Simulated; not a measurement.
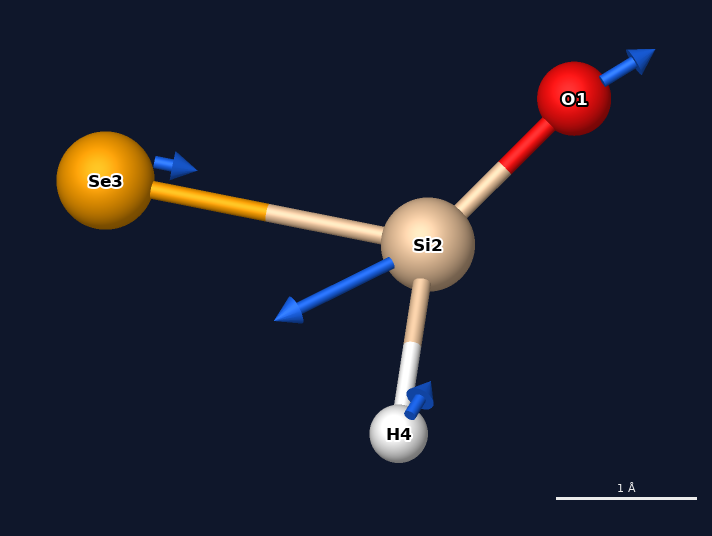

Arrows show the forces on the atoms, 0.2 Å of arrow for 1 eV/Å; forces under a tenth of the largest aren't drawn. Charge 0, doublet. Level of theory: r2SCAN-D4/def2-TZVPP.

> On which atom is the force largest, and how large is it?

On Si2: 4.90 eV/Å.

> Along which bond is the force strongest?

O1–Si2, now 1.484 Å: the forces push its atoms apart, so a first step downhill lengthens it.

List the force components in the frame of the picture (x right, y up, z towards the viewer), in eV/Å.

```csv
atom,Fx,Fy,Fz
O1,1.91,1.17,−0.34
Si2,−4.22,−2.09,1.35
Se3,1.55,−0.31,0.02
H4,0.75,1.24,−1.03
```

The r2SCAN-D4/def2-TZVPP run behind this (4 atoms in its input) took 5.5 s on 4 threads (processor not recorded). The program was a development build.
